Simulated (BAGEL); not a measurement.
**B2H2OF2 (SMILES BOB(F)F) at 4 levels**

We compute a comparison of 4 runs (B3LYP/6-31G*, B3LYP/cc-pVDZ, PBE0/cc-pVDZ, RI-MP2/cc-pVDZ) of B2H2OF2. 

The calculation is run with BAGEL 1.2.2.

### 1 The molecule

B2H2OF2: 7 atoms, total charge 0, spin state singlet. SMILES: `BOB(F)F`. The coordinates come from a GFN2-xTB relaxation.

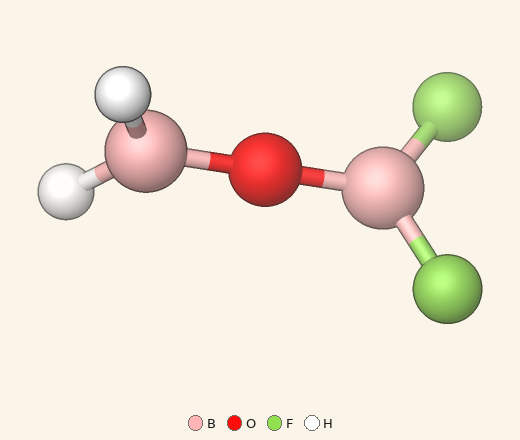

Viewed from a chosen angle; boron pink, oxygen red, fluorine green, hydrogen white.

### 2 The energy at B3LYP/6-31G(d) (density fitting with qzvpp-jkfit, spherical functions) (run 1)

input.json

```json
{ "bagel" : [

{
  "title" : "molecule",
  "basis" : "6-31gs.json",
  "df_basis" : "qzvpp-jkfit",
  "angstrom" : true,
  "geometry" : [
    { "atom" : "B", "xyz" : [      -0.505170,       1.206810,       0.312310 ] },
    { "atom" : "O", "xyz" : [      -0.012080,       0.030090,       0.005910 ] },
    { "atom" : "B", "xyz" : [       0.472540,      -1.130780,      -0.292770 ] },
    { "atom" : "F", "xyz" : [      -0.297330,      -2.193530,      -0.489200 ] },
    { "atom" : "F", "xyz" : [       1.776020,      -1.343350,      -0.425070 ] },
    { "atom" : "H", "xyz" : [      -0.651450,       1.482430,       1.445270 ] },
    { "atom" : "H", "xyz" : [      -0.782520,       1.948330,      -0.556450 ] }
  ]
},

{
  "title" : "ks",
  "xc_func" : "b3lyp"
},

{
  "title" : "print",
  "file" : "orbitals.molden",
  "orbitals" : true
}

]}
```

The basis set 6-31G* is read from a file made from the Basis Set Exchange's data (not shown).

The run is started by

```bash
BAGEL_NUM_THREADS=1 BAGEL input.json > input.out
```

Output:

```text
* using 1 threads per process

  ===============================================================
  ===============================================================

  *** Geometry ***

  { "atom" : "B", "xyz" : [     -0.954633,      2.280540,      0.590180 ] },
  { "atom" : "O", "xyz" : [     -0.022828,      0.056862,      0.011168 ] },
  { "atom" : "B", "xyz" : [      0.892971,     -2.136865,     -0.553255 ] },
  { "atom" : "F", "xyz" : [     -0.561872,     -4.145171,     -0.924454 ] },
  { "atom" : "F", "xyz" : [      3.356191,     -2.538564,     -0.803266 ] },
  { "atom" : "H", "xyz" : [     -1.231062,      2.801387,      2.731164 ] },
  { "atom" : "H", "xyz" : [     -1.478748,      3.681810,     -1.051538 ] },

  Number of auxiliary basis functions:      417

  Since a DF basis is specified, we compute 2- and 3-index integrals:
    o Being stored without compression. Storage requirement is 0.018 GB

  Number of basis functions:       74
  Number of electrons      :       38

    * METHOD: MOLECULE                             0.14

  *** Kohn-Sham DFT ***

    * Removing 12143 points whose weight is below 1.00e-10
    * Grid points: 92199

  === Nuclear Repulsion ===
   154.2566924241

       - DIIS with orbital gradients will be used.

  === KS iteration (b3lyp / 6-31gs.json) ===
      0       -296.20144677          0.13783127           0.24
      1       -196.45783799          0.22745715           0.23
      2       -238.70940776          0.21493849           0.23
      3       -312.65111516          0.11631679           0.23
      4       -323.60414478          0.08426086           0.23
      5       -325.88129153          0.02075242           0.23
      6       -325.94019666          0.01486987           0.23
      7       -325.99913757          0.00401496           0.23
      8       -326.00343493          0.00144908           0.23
      9       -326.00404512          0.00018382           0.23
     10       -326.00405380          0.00002551           0.23
     11       -326.00405402          0.00000355           0.24
     12       -326.00405403          0.00000167           0.24
     13       -326.00405403          0.00000080           0.23
     14       -326.00405403          0.00000033           0.23
     15       -326.00405403          0.00000005           0.23
     16       -326.00405403          0.00000002           0.23
     17       -326.00405403          0.00000001           0.23
    * SCF iteration converged.

    * Permanent dipole moment:
           (    0.154350,    -0.364592,    -0.094787) a.u.

    * METHOD: KS                                   4.47

    * METHOD: PRINT                                0.01

  ===============================================================
```

Run time: 4.8 s. Hardware: 1 thread of Arm Neoverse V2, shared host; peak memory 0.33 GiB.

### 3 The energy at B3LYP/cc-pVDZ (density fitting with qzvpp-jkfit) (run 2)

dft.json

```json
{ "bagel" : [

{
  "title" : "molecule",
  "basis" : "cc-pvdz.json",
  "df_basis" : "qzvpp-jkfit",
  "angstrom" : true,
  "geometry" : [
    { "atom" : "B", "xyz" : [      -0.505170,       1.206810,       0.312310 ] },
    { "atom" : "O", "xyz" : [      -0.012080,       0.030090,       0.005910 ] },
    { "atom" : "B", "xyz" : [       0.472540,      -1.130780,      -0.292770 ] },
    { "atom" : "F", "xyz" : [      -0.297330,      -2.193530,      -0.489200 ] },
    { "atom" : "F", "xyz" : [       1.776020,      -1.343350,      -0.425070 ] },
    { "atom" : "H", "xyz" : [      -0.651450,       1.482430,       1.445270 ] },
    { "atom" : "H", "xyz" : [      -0.782520,       1.948330,      -0.556450 ] }
  ]
},

{
  "title" : "ks",
  "xc_func" : "b3lyp"
},

{
  "title" : "print",
  "file" : "orbitals.molden",
  "orbitals" : true
}

]}
```

The basis set cc-pVDZ is read from a file made from the Basis Set Exchange's data (not shown).

The run is started by

```bash
BAGEL_NUM_THREADS=1 BAGEL dft.json > dft.out
```

Output:

```text
* using 1 threads per process

  ===============================================================
  ===============================================================

  *** Geometry ***

  { "atom" : "B", "xyz" : [     -0.954633,      2.280540,      0.590180 ] },
  { "atom" : "O", "xyz" : [     -0.022828,      0.056862,      0.011168 ] },
  { "atom" : "B", "xyz" : [      0.892971,     -2.136865,     -0.553255 ] },
  { "atom" : "F", "xyz" : [     -0.561872,     -4.145171,     -0.924454 ] },
  { "atom" : "F", "xyz" : [      3.356191,     -2.538564,     -0.803266 ] },
  { "atom" : "H", "xyz" : [     -1.231062,      2.801387,      2.731164 ] },
  { "atom" : "H", "xyz" : [     -1.478748,      3.681810,     -1.051538 ] },

  Number of auxiliary basis functions:      417

  Since a DF basis is specified, we compute 2- and 3-index integrals:
    o Being stored without compression. Storage requirement is 0.021 GB

  Number of basis functions:       80
  Number of electrons      :       38

    * METHOD: MOLECULE                             0.15

  *** Kohn-Sham DFT ***

    * Removing 12143 points whose weight is below 1.00e-10
    * Grid points: 92199

  === Nuclear Repulsion ===
   154.2566924241

       - DIIS with orbital gradients will be used.

  === KS iteration (b3lyp / cc-pvdz.json) ===
      0       -295.89708084          0.10893785           0.26
      1       -200.83201623          0.17351694           0.25
      2       -245.75862995          0.17412564           0.24
      3       -312.71524675          0.08670338           0.25
      4       -323.56943184          0.07151028           0.25
      5       -325.53899683          0.02855330           0.25
      6       -325.83778233          0.02014349           0.25
      7       -325.90725207          0.01417752           0.25
      8       -325.99699502          0.00700187           0.25
      9       -326.02021149          0.00051876           0.26
     10       -326.02031204          0.00010965           0.26
     11       -326.02031795          0.00004181           0.26
     12       -326.02031885          0.00000913           0.26
     13       -326.02031887          0.00000683           0.26
     14       -326.02031890          0.00000110           0.26
     15       -326.02031890          0.00000058           0.26
     16       -326.02031890          0.00000006           0.26
     17       -326.02031890          0.00000003           0.26
     18       -326.02031890          0.00000001           0.26
    * SCF iteration converged.

    * Permanent dipole moment:
           (    0.170260,    -0.402769,    -0.104642) a.u.

    * METHOD: KS                                   5.22

    * METHOD: PRINT                                0.01

  ===============================================================
```

Wall time 5.7 s (1 thread of Arm Neoverse V2, shared host); peak memory 0.35 GiB.

Run 3 isn't shown in full; the table further down has it.

### 4 A single-point energy at RI-MP2/cc-pVDZ (density fitting with qzvpp-jkfit) (run 4)

mp2.json

```json
{ "bagel" : [

{
  "title" : "molecule",
  "basis" : "cc-pvdz.json",
  "df_basis" : "qzvpp-jkfit",
  "angstrom" : true,
  "geometry" : [
    { "atom" : "B", "xyz" : [   -0.505170,    1.206810,    0.312310 ] },
    { "atom" : "O", "xyz" : [   -0.012080,    0.030090,    0.005910 ] },
    { "atom" : "B", "xyz" : [    0.472540,   -1.130780,   -0.292770 ] },
    { "atom" : "F", "xyz" : [   -0.297330,   -2.193530,   -0.489200 ] },
    { "atom" : "F", "xyz" : [    1.776020,   -1.343350,   -0.425070 ] },
    { "atom" : "H", "xyz" : [   -0.651450,    1.482430,    1.445270 ] },
    { "atom" : "H", "xyz" : [   -0.782520,    1.948330,   -0.556450 ] }
  ]
},
{
  "title" : "hf",
  "charge" : 0
},
{
  "title" : "mp2",
  "charge" : 0,
  "ncore" : 5
}

]}
```

The basis set cc-pVDZ is read from a file made from the Basis Set Exchange's data (not shown).

The run is started by

```bash
BAGEL_NUM_THREADS=1 BAGEL mp2.json > mp2.out
```

Output:

```text
* using 1 threads per process

  ===============================================================
  ===============================================================

  *** Geometry ***

  { "atom" : "B", "xyz" : [     -0.954633,      2.280540,      0.590180 ] },
  { "atom" : "O", "xyz" : [     -0.022828,      0.056862,      0.011168 ] },
  { "atom" : "B", "xyz" : [      0.892971,     -2.136865,     -0.553255 ] },
  { "atom" : "F", "xyz" : [     -0.561872,     -4.145171,     -0.924454 ] },
  { "atom" : "F", "xyz" : [      3.356191,     -2.538564,     -0.803266 ] },
  { "atom" : "H", "xyz" : [     -1.231062,      2.801387,      2.731164 ] },
  { "atom" : "H", "xyz" : [     -1.478748,      3.681810,     -1.051538 ] },

  Number of auxiliary basis functions:      417

  Since a DF basis is specified, we compute 2- and 3-index integrals:
    o Being stored without compression. Storage requirement is 0.021 GB

  Number of basis functions:       80
  Number of electrons      :       38

    * METHOD: MOLECULE                             0.15

  *** RHF ***

  === Nuclear Repulsion ===
   154.2566924241

      * DIIS with orbital gradients will be used.

  === RHF iteration (cc-pvdz.json) ===
      0       -324.23263397          0.01808058           0.05
      1       -324.41378781          0.01152459           0.05
      2       -324.49136319          0.00111070           0.05
      3       -324.49220659          0.00021382           0.05
      4       -324.49223607          0.00007832           0.05
      5       -324.49224026          0.00001040           0.05
      6       -324.49224037          0.00000291           0.05
      7       -324.49224038          0.00000093           0.05
      8       -324.49224039          0.00000031           0.05
      9       -324.49224039          0.00000010           0.05
     10       -324.49224039          0.00000004           0.05
     11       -324.49224039          0.00000002           0.05
     12       -324.49224039          0.00000000           0.05
    * SCF iteration converged.

    * Permanent dipole moment:
           (    0.234705,    -0.555808,    -0.144464) a.u.

    * METHOD: HF                                   0.71

  *** RHF ***

  === Nuclear Repulsion ===
   154.2566924241

      * DIIS with orbital gradients will be used.

  === RHF iteration (cc-pvdz.json) ===
      0       -324.49224039          0.00000000           0.04
    * SCF iteration converged.

    * Permanent dipole moment:
           (    0.234705,    -0.555809,    -0.144464) a.u.

  === DF-MP2 calculation ===

    * freezing 5 orbitals
    * 3-index integral transformation done
    * assembly done

      MP2 correlation energy:   -0.7081508728      0.04

      MP2 total energy:       -325.2003912586

    * METHOD: MP2                                  0.14

  ===============================================================
```

It took 1.2 s on 1 thread of Arm Neoverse V2, shared host; peak memory 0.095 GiB.

### 5 The series

| run | level | frozen core orbitals | energy (Eh) | dipole moment (D) | HOMO energy (eV) | LUMO energy (eV) | wall time |
| --- | --- | --- | --- | --- | --- | --- | --- |
| 1 | B3LYP/6-31G* (density fitting with qzvpp-jkfit, spherical functions) | – | -326.004054 | 1.03 | -8.71 | -0.84 | 4.8 s |
| 2 | B3LYP/cc-pVDZ (density fitting with qzvpp-jkfit) | – | -326.020319 | 1.14 | -8.81 | -1.17 | 5.7 s |
| 3 | PBE0/cc-pVDZ (density fitting with qzvpp-jkfit) | – | -325.669296 | 1.19 | -9.04 | -0.94 | 5.4 s |
| 4 | RI-MP2/cc-pVDZ (density fitting with qzvpp-jkfit) | 5 | -325.200391 | – | – | – | 1.2 s |

### 6 What came out

| quantity | value |
| --- | --- |
| run 4: total energy | -325.20039 Eh |
| run 4: correlation energy (5 core orbitals frozen) | -708.2 mEh |

**Reading.** Over runs 1, 2, 3 the dipole moment (its size) runs from 1.03 D (B3LYP/6-31G*) to 1.19 D (PBE0/cc-pVDZ). The two ends differ in method and basis. Over runs 1, 2, 3 the HOMO–LUMO gap runs from 7.64 eV (B3LYP/cc-pVDZ) to 8.10 eV (PBE0/cc-pVDZ). Totals of different functionals can't be ranked against each other. All runs together took 17 s, the longest 5.7 s.
